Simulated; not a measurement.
# CH5ClOSi···HCl: what the fields show

```yaml
atoms:
  - { symbol: Si, position_ang: [-1.1767, -0.2820, -0.9281] }
  - { symbol: Cl, position_ang: [3.1402, -0.2732, -1.0434] }
  - { symbol: H, position_ang: [-0.7547, -0.7004, -2.2760] }
  - { symbol: H, position_ang: [-2.0895, -1.2362, -0.2598] }
  - { symbol: Cl, position_ang: [-2.1700, 1.5055, -1.0464] }
  - { symbol: H, position_ang: [1.8822, -0.2110, -0.7182] }
  - { symbol: O, position_ang: [0.2027, -0.1146, -0.0561] }
  - { symbol: C, position_ang: [0.2274, 0.2574, 1.3154] }
  - { symbol: H, position_ang: [-0.4236, -0.3935, 1.9063] }
  - { symbol: H, position_ang: [-0.0905, 1.2956, 1.4363] }
  - { symbol: H, position_ang: [1.2526, 0.1521, 1.6701] }
```

The product side of a reaction path; geometry: PBE0-D4/def2-TZVP.

Level of theory: RKS PBE0-D4/def2-TZVPP.

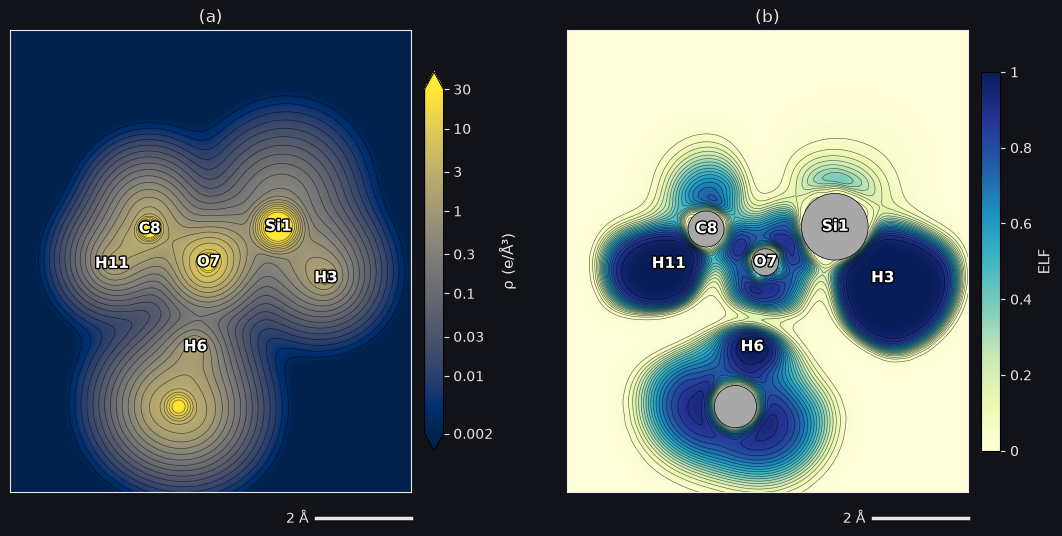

Figure 1. (a) electron density; (b) electron localisation function on the plane of atoms Si1, O7 and C8. Grey discs cover the atomic cores in the ELF map.

Describe what can be read from this map.

Answer.
- Atoms in the plane: Si, H, O and C.
- O7···H6 (1.81 Å): the density falls to about 0.25 e/Å³ on the way; the ELF dips to about 0.15 between them.
- C–O (1.42 Å): ρ at the midpoint is about 2 e/Å³, with its minimum of 1.7 e/Å³ about 0.5 Å from C; the ELF peaks at about 0.85 between the atoms; a shared but strongly polarised pair.
- Si–O (1.64 Å): ρ at the midpoint is about 1.2 e/Å³; the ELF peaks at about 0.85 between the atoms: a polar covalent bond.
- C–H (1.09 Å): ρ is about 2.1 e/Å³ halfway; the ELF climbs to about 1 towards the hydrogen, as it does in any bond to H (a covalent bond by its length).
- Si–H (1.47 Å): ρ is about 0.87 e/Å³ halfway; the ELF climbs to about 1 towards the hydrogen.
- The ELF also peaks beside Cl2, away from the bonds: lone-pair regions.

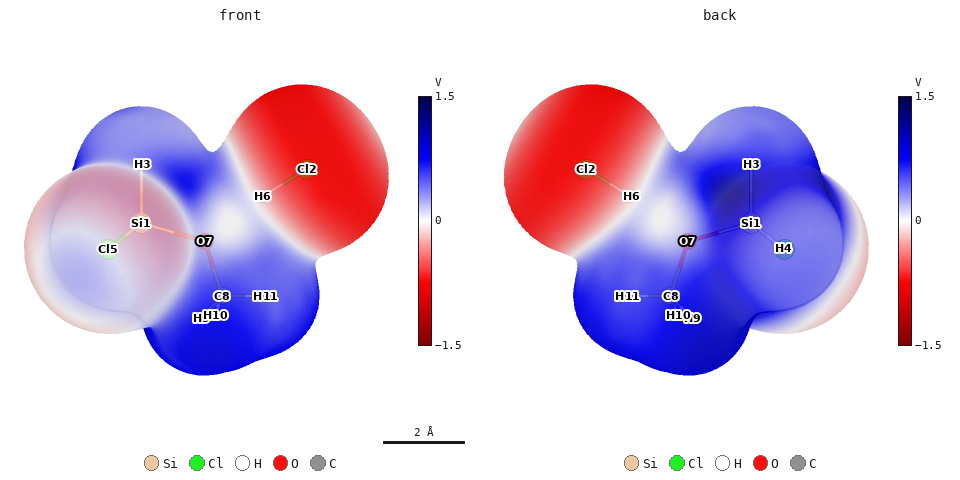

Figure 2. The electrostatic potential painted on the density surface at 0.001 e/bohr³, seen from the front and from behind; red is negative and blue positive.

Which sites attract a positive test charge, and which a negative one?

Answer. A positive charge is drawn to the negative regions and a negative charge to the positive ones. The most negative region (about −0.8 V) lies over Cl2, the most positive (about +1.2 V) over Si1.

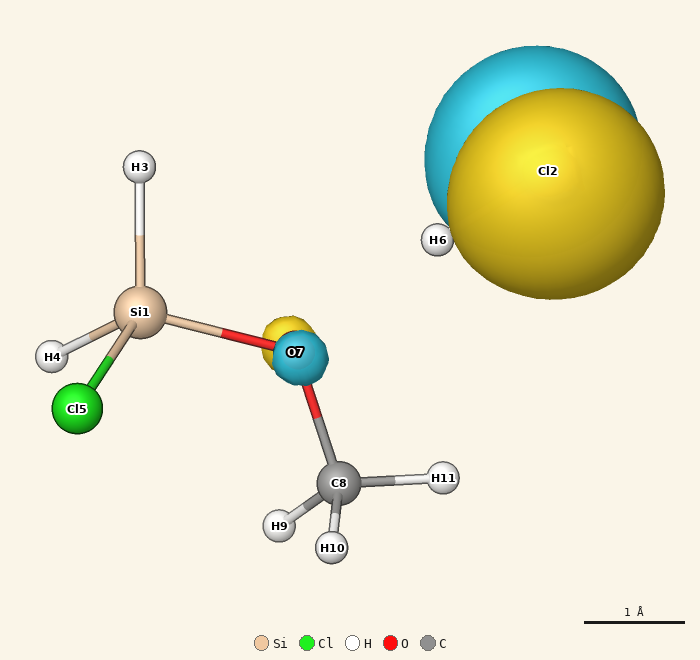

Figure 3. The HOMO at ±0.15 Å⁻³ᐟ² (yellow and cyan are the two phases), seen at a tilt.

Where does this orbital lie, and at what energy?

Answer. By Hirshfeld shares it lies mainly on Cl2 (about 95 %); largely a lone pair of Cl2. Its energy is −8.78 eV.

Run time: the PBE0-D4/def2-TZVPP run behind this (11 atoms in its input) needed 2.3 s on 8 threads of Arm Neoverse V2. The command was `dft run in.yaml --threads 8 --pin off --events-out ev --progress --plain --max-ram 19148MiB`. The host was shared, and the program was a development build.
